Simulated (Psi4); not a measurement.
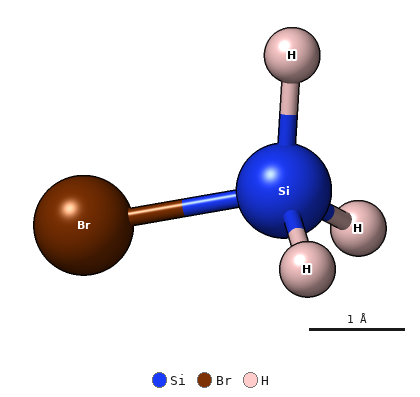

Fig. 1: The structure as given in the input (ball-and-stick view, seen at a tilt).

## Property calculation, with input and output: SiH3Br

The run: property calculation of SiH3Br, SMILES [H][Si]([H])([H])Br. Method and program: PBE0/aug-cc-pVTZ-DK, RKS, dispersion D3M(0), DKH2 (Psi4 1.11).

The run did not end well. The geometry comes from this level: GFN2-xTB.

The program's output:
```
Psi4 1.11 release

Relativistic analytic gradients are not implemented yet, re-routing to finite differences.

   => Loading Basis Set <=

    Name: AUG-CC-PVTZ-DK
    Role: ORBITAL
    Keyword: BASIS

   => PBE0-D3M: Empirical Dispersion <=

        s6 =       1.000000
        s8 =       0.000081
       sr6 =       2.077949
      beta =       0.116755

         ---------------------------------------------------------
                                   SCF
                              RKS Reference
                        1 Threads,   1525 MiB Core
         ---------------------------------------------------------

  ==> Geometry <==

    Molecular point group: c1
    Full point group: C1

    Geometry (in Angstrom), charge = 0, multiplicity = 1:

       Center              X                  Y                   Z               Mass
    ------------   -----------------  -----------------  -----------------  -----------------
         SI          -0.010588078507     0.015417644273    -1.576129218475    27.976926534650
         BR           0.004241921493    -0.006212355727     0.634110781525    78.918337600000
         H            1.387141921493     0.024437644273    -1.975149218475     1.007825032230
         H           -0.716818078507     1.229317644273    -1.950799218475     1.007825032230
         H           -0.708568078507    -1.195282355727    -1.975589218475     1.007825032230

  Running in c1 symmetry.

  Rotational constants: A =      2.84500  B =      0.14544  C =      0.14544 [cm^-1]
  Rotational constants: A =  85290.88951  B =   4360.05386  C =   4360.03769 [MHz]
  Nuclear repulsion =  152.061548320894701

  Charge       = 0
  Multiplicity = 1
  Electrons    = 52
  Nalpha       = 26
  Nbeta        = 26

  ==> Algorithm <==

  SCF Algorithm Type is DF.
  DIIS disabled.
  MOM disabled.
  Fractional occupation disabled.
  Guess Type is SAD.
  Energy threshold   = 1.00e-06
  Density threshold  = 1.00e-06
  Integral threshold = 1.00e-10

  ==> Primary Basis <==

  Basis Set: AUG-CC-PVTZ-DK
    Blend: AUG-CC-PVTZ-DK
    Number of shells: 62
    Number of basis functions: 178
    Number of Cartesian functions: 203
    Spherical Harmonics?: true
    Max angular momentum: 3

  ==> DFT Potential <==

   => LibXC <=

    Version 7.1.2

   => Composite Functional: PBE0-D3MZERO2B <=

    PBE0-d3mzero2b Hyb-GGA Exchange-Correlation Functional

    Deriv               =              1
    GGA                 =           TRUE
    Meta                =          FALSE

    Exchange Hybrid     =           TRUE
    MP2 Hybrid          =          FALSE

   => Exchange Functionals <=

    0.7500   Perdew, Burke & Ernzerhof

   => Exact (HF) Exchange <=

    0.2500               HF

   => Correlation Functionals <=

    1.0000   Perdew, Burke & Ernzerhof

   => LibXC Density Thresholds  <==

    XC_HYB_GGA_XC_PBEH:  1.00E-15

   => Molecular Quadrature <=

    Radial Scheme          =       TREUTLER
    Pruning Scheme         =           NONE
    Nuclear Scheme         =       TREUTLER

    Blocking Scheme        =         OCTREE
    BS radius alpha        =              1
    Pruning alpha          =              1
    Radial Points          =             75
    Spherical Points       =            302
    Total Points           =         110284
    Total Blocks           =            901
    Max Points             =            256
    Max Functions          =            178
    Weights Tolerance      =       1.00E-15

   => Loading Basis Set <=

    Name: (AUG-CC-PVTZ-DK AUX)
    Role: JKFIT
    Keyword: DF_BASIS_SCF

   => Loading Basis Set <=

    Name: (AUG-CC-PVTZ-DK AUX)
    Role: DECON
    Keyword: BASIS_RELATIVISTIC

  ==> Integral Setup <==

  DFHelper Memory: AOs need 0.115 GiB; user supplied 0.593 GiB.
  SCF_SUBTYPE=INCORE selected. In-core MEM_DF algorithm will be used.
  Using in-core AOs.

  ==> MemDFJK: Density-Fitted J/K Matrices <==

    J tasked:                   Yes
    K tasked:                   Yes
    wK tasked:                   No
    Memory [MiB]:               606
    Algorithm:                 Core
    Schwarz Cutoff:           1E-10
    Mask sparsity (%):       0.0063
    Fitting Condition:        1E-10

   => Auxiliary Basis Set <=

  Basis Set: (AUG-CC-PVTZ-DK AUX)
    Blend: DEF2-UNIVERSAL-JKFIT
    Number of shells: 116
    Number of basis functions: 448
    Number of Cartesian functions: 586
    Spherical Harmonics?: true
    Max angular momentum: 5

  Cached 100.0% of DFT collocation blocks in 0.525 [GiB].

    Computing 2-order Douglas-Kroll-Hess integrals.
    Adding Douglas-Kroll-Hess corrections to the potential integrals.
  Minimum eigenvalue in the overlap matrix is 3.3562330705E-05.
  Reciprocal condition number of the overlap matrix is 3.6763108749E-06.
    Using symmetric orthogonalization.

  ==> Pre-Iterations <==

  SCF Guess: Superposition of Atomic Densities via on-the-fly atomic UHF (no occupation information).

   -------------------------
    Irrep   Nso     Nmo
   -------------------------
     A        178     178
   -------------------------
    Total     178     178
   -------------------------

  ==> Iterations <==

                           Total Energy        Delta E     RMS |[F,P]|

   @DF-RKS iter SAD: -2895.62950430811861   -2.89563e+03   0.00000e+00
   @DF-RKS iter   1: -2897.33023666116151   -1.70073e+00   7.84590e-03 ADIIS
   @DF-RKS iter   2: -2897.39109914734036   -6.08625e-02   6.96220e-03 ADIIS
   @DF-RKS iter   3: -2897.68540685588277   -2.94308e-01   6.48235e-04 ADIIS
   @DF-RKS iter   4: -2897.68359389070702    1.81297e-03   7.86460e-04 ADIIS
   @DF-RKS iter   5: -2897.69238666733781   -8.79278e-03   8.37308e-05
   @DF-RKS iter   6: -2897.69235650719884    3.01601e-05   8.96742e-05
   @DF-RKS iter   7: -2897.69230870470528    4.78025e-05   1.03212e-04 ADIIS
   @DF-RKS iter   8: -2897.69245844089482   -1.49736e-04   3.58399e-05
   @DF-RKS iter   9: -2897.69245027456327    8.16633e-06   4.19496e-05
[... 61 lines of further cycles ...]
   @DF-RKS iter  71: -2897.69242615372059    1.57010e-05   5.77884e-05
   @DF-RKS iter  72: -2897.69240417814490    2.19756e-05   6.89045e-05
   @DF-RKS iter  73: -2897.69237212960661    3.20485e-05   8.24362e-05
   @DF-RKS iter  74: -2897.69232762946740    4.45001e-05   9.82303e-05
   @DF-RKS iter  75: -2897.69226210880834    6.55207e-05   1.17614e-04 ADIIS
   @DF-RKS iter  76: -2897.69247778031831   -2.15672e-04   5.97924e-06
   @DF-RKS iter  77: -2897.69247754073467    2.39584e-07   7.15581e-06
   @DF-RKS iter  78: -2897.69247719983605    3.40899e-07   8.54966e-06
   @DF-RKS iter  79: -2897.69247671234507    4.87491e-07   1.02141e-05
   @DF-RKS iter  80: -2897.69247601944153    6.92904e-07   1.21946e-05

PsiException: Could not converge SCF iterations in 80 iterations.

  Failed to converge.

psi4.driver.p4util.exceptions.SCFConvergenceError: Could not converge SCF iterations in 80 iterations.

Printing out the relevant lines from the Psithon --> Python processed input file:
    core.set_global_option("INTS_TOLERANCE", 1e-10)
    core.set_global_option("DIIS", "false")
    core.set_global_option("MAXITER", 80)
    core.set_global_option("RELATIVISTIC", "dkh")
    core.set_global_option("DKH_ORDER", 2)
--> E, wfn = energy('pbe0-d3mzero', return_wfn=True)
    oeprop(wfn, 'MAYER_INDICES', 'NO_OCCUPATIONS', 'DIPOLE', title='PBE0-D3MZERO')

!------------------------------------------------------!
!                                                      !
!  Could not converge SCF iterations in 80 iterations. !
!                                                      !
!------------------------------------------------------!

    Psi4 run time: 0:00:57.07
```

This output came from the following input.

Input file (job.inp):
```
memory 1600 MB

molecule molecule1 {
  0 1
  Si    -0.001670     0.001880    -0.207420
  Br     0.013160    -0.019750     2.002820
  H      1.396060     0.010900    -0.606440
  H     -0.707900     1.215780    -0.582090
  H     -0.699650    -1.208820    -0.606880
  units angstrom
  symmetry c1
}

set globals {
  basis          aug-cc-pVTZ-DK
  scf_type       df
  ints_tolerance 1e-10
  diis           false
  maxiter        80
  relativistic   dkh
  dkh_order      2
}

E, wfn = energy('pbe0-d3mzero', return_wfn=True)
oeprop(wfn, 'MAYER_INDICES', 'NO_OCCUPATIONS', 'DIPOLE', title='PBE0-D3MZERO')
```

Launched with:
```bash
psi4 -i job.inp -o job.out -n 1
```

Outcome:

- outcome: not converged
- hardware: 1 thread of Intel Xeon (Sapphire Rapids), 16 GiB of memory available, shared host
- wall time: 58 s
- peak memory: 1.3 GiB

What went wrong:

Settings chosen away from the usual ones: ints_tolerance set to 1e-10; diis set to false. The run did not converge: “Could not converge SCF iterations in 80 iterations.” Its last values are not results.
